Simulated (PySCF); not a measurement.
# Two runs on Si2H5SF

System: Si2H5SF.
Method of the first run: GIAO PBE0/MINI NMR shielding, non-relativistic, gas phase (PySCF 2.14.0).

The geometry comes from this level: GFN2-xTB. Text and figures count atoms from 1; the logs count them from 0 in places.

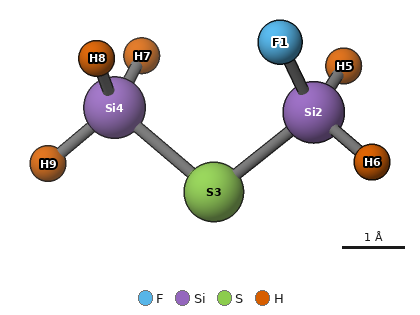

Figure 1. The input geometry (ball-and-stick view, seen at a tilt; atoms are numbered from 1 in the order of the input). Bond lengths as drawn: F–Si 1.61 Å, H–Si 1.44 to 1.46 Å and S–Si 2.13 to 2.16 Å.

## Input, the first run
```
{"job": {"kind": "nmr", "xc": "PBE0", "basis": "MINI", "pop": false}, "charge": 0, "multiplicity": 1}
F      1.257606     1.573399     0.784498
Si     1.680389     0.106359     0.275393
S      0.117572    -1.264700     0.749008
Si    -1.669408    -0.228965     0.128712
H      1.838979     0.267887    -1.155858
H      2.828684    -0.297590     1.050309
H     -1.555971     0.026925    -1.303090
H     -1.775816     1.011318     0.882879
H     -2.708472    -1.188639     0.456360
```

The first line tells a small driver script what to run in PySCF; the rest is the geometry in Å.

Launched with:
```bash
OMP_NUM_THREADS=1 python <driver script> task.json out
```

Hardware: 1 CPU thread, shared host.

## Output (the first run)
```
coarse grid: 9064 points
cycle   1  E = -1073.4977457603  dE = -1.907e-01  |g| = 3.735e-01  |ddm| = 4.113e+00
cycle   2  E = -1073.5088421319  dE = -1.110e-02  |g| = 4.254e-01  |ddm| = 2.006e+00
cycle   3  E = -1073.5768395901  dE = -6.800e-02  |g| = 5.725e-02  |ddm| = 9.826e-01
cycle   4  E = -1073.5783695181  dE = -1.530e-03  |g| = 1.662e-02  |ddm| = 1.948e-01
cycle   5  E = -1073.5785033971  dE = -1.339e-04  |g| = 2.113e-03  |ddm| = 4.731e-02
cycle   6  E = -1073.5785058608  dE = -2.464e-06  |g| = 1.446e-04  |ddm| = 7.203e-03
final grid: 74064 points
cycle   7  E = -1073.6418624154  dE = -5.220e-06  |g| = 2.156e-03  |ddm| = 1.526e-02
cycle   8  E = -1073.6418627887  dE = -3.732e-07  |g| = 2.005e-03  |ddm| = 1.192e-02
cycle   9  E = -1073.6418648990  dE = -2.110e-06  |g| = 2.688e-04  |ddm| = 6.109e-03
cycle  10  E = -1073.6418649308  dE = -3.175e-08  |g| = 3.819e-05  |ddm| = 7.004e-04
cycle  11  E = -1073.6418649315  dE = -7.190e-10  |g| = 3.211e-06  |ddm| = 1.119e-04
converged SCF energy = -1073.6418649315

GIAO shielding tensors (ppm)
atom      isotropic    diamagn.    paramagn.     s11        s22        s33       span
  0 F      505.148     463.785      41.364    188.487    576.371    750.587    562.100
  1 Si     650.560     872.215    -221.655    551.970    661.074    738.636    186.666
  2 S     1168.603    1054.711     113.892    964.361   1213.260   1328.188    363.828
  3 Si     705.499     876.126    -170.627    660.489    680.862    775.146    114.657
  4 H       26.766      27.949      -1.183     22.098     23.960     34.241     12.143
  5 H       26.550      28.903      -2.353     21.627     23.569     34.455     12.828
  6 H       28.260      27.613       0.647     23.848     25.982     34.950     11.103
  7 H       28.340      27.773       0.567     23.257     26.778     34.986     11.729
  8 H       28.064      28.975      -0.912     23.174     25.467     35.550     12.376
```

The input of the second run differs as follows (lines with − go, lines with + come):
```diff
-"basis": "MINI"
+"basis": "cc-pVTZ"
+"scf": {"level_shift": 0.2}
```

Predict how the results change.

The total energy of the second run is 3817.5 kcal/mol lower, which measures the change of basis and not a stability. The HOMO goes from −8.81 to −7.63 eV. The LUMO goes from −1.44 to −0.31 eV. The dipole moment goes from 0.85 to 0.93 D. Of all shieldings, the largest change is that of S3, by −394.7 ppm. The number of SCF iterations is the same. The basis functions go from 37 to 202.

## Output (the second run)
```
final grid: 74064 points
cycle   1  E = -1079.6432202583  dE =  1.458e-01  |g| = 6.253e-01  |ddm| = 4.951e+00
cycle   2  E = -1079.6604699862  dE = -1.725e-02  |g| = 6.842e-01  |ddm| = 1.486e+00
cycle   3  E = -1079.7213322212  dE = -6.086e-02  |g| = 1.220e-01  |ddm| = 5.073e-01
cycle   4  E = -1079.7253141483  dE = -3.982e-03  |g| = 2.193e-02  |ddm| = 1.682e-01
cycle   5  E = -1079.7254386389  dE = -1.245e-04  |g| = 4.565e-03  |ddm| = 3.848e-02
cycle   6  E = -1079.7254456925  dE = -7.054e-06  |g| = 1.761e-03  |ddm| = 1.122e-02
cycle   7  E = -1079.7254467653  dE = -1.073e-06  |g| = 4.565e-04  |ddm| = 4.032e-03
cycle   8  E = -1079.7254469068  dE = -1.415e-07  |g| = 1.635e-04  |ddm| = 1.427e-03
cycle   9  E = -1079.7254469290  dE = -2.228e-08  |g| = 5.427e-05  |ddm| = 5.613e-04
cycle  10  E = -1079.7254469327  dE = -3.671e-09  |g| = 2.324e-05  |ddm| = 2.078e-04
cycle  11  E = -1079.7254469334  dE = -6.582e-10  |g| = 8.782e-06  |ddm| = 7.842e-05
level shift removed, Fock matrix diagonalised once more
converged SCF energy = -1079.7254469334

GIAO shielding tensors (ppm)
atom      isotropic    diamagn.    paramagn.     s11        s22        s33       span
  0 F      359.069     466.914    -107.845    318.860    359.132    399.216     80.355
  1 Si     350.448     884.489    -534.041    305.484    348.883    396.976     91.492
  2 S      773.895    1059.808    -285.913    636.322    815.654    869.708    233.387
  3 Si     414.201     885.890    -471.689    383.600    406.486    452.516     68.916
  4 H       25.931      30.498      -4.567     22.042     24.366     31.385      9.343
  5 H       26.110      28.670      -2.560     22.241     24.196     31.894      9.653
  6 H       26.831      30.658      -3.827     23.191     24.712     32.590      9.399
  7 H       26.835      30.286      -3.451     22.750     25.365     32.389      9.638
  8 H       27.018      29.110      -2.092     23.351     24.902     32.799      9.448
```

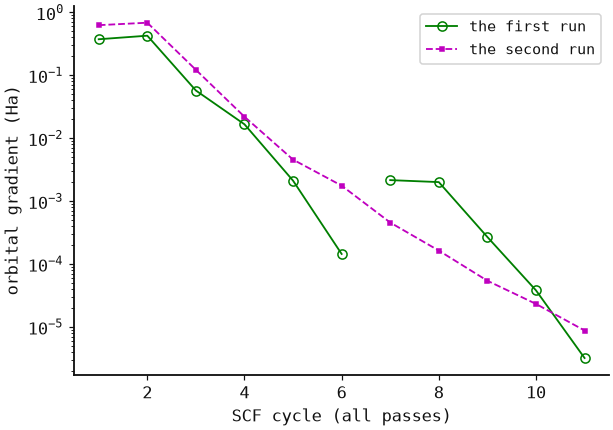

Figure 2. Convergence of the two runs: orbital gradient against the SCF cycle. A break in a curve parts two SCF passes (coarse and final grid). The first run takes 11 cycles in all, and the second run takes 11.

## The two runs side by side

```csv
quantity,the first run,the second run
outcome,converged,converged
total energy (hartree),−1073.641865,−1079.725447
HOMO (eV),−8.81,−7.63
LUMO (eV),−1.44,−0.31
dipole moment (D),0.85,0.93
shielding of F1 (ppm),505.1,359.1
shielding of Si2 (ppm),650.6,350.4
shielding of S3 (ppm),1168.6,773.9
shielding of Si4 (ppm),705.5,414.2
shielding of H7 (ppm),28.3,26.8
shielding of H8 (ppm),28.3,26.8
shielding of H9 (ppm),28.1,27.0
SCF iterations,11,11
basis functions,37,202
wall time (shared host),1.4 s,14 s
```

Hardware for the timed runs behind this: one thread of Arm Neoverse V2. The machines were shared with other jobs.
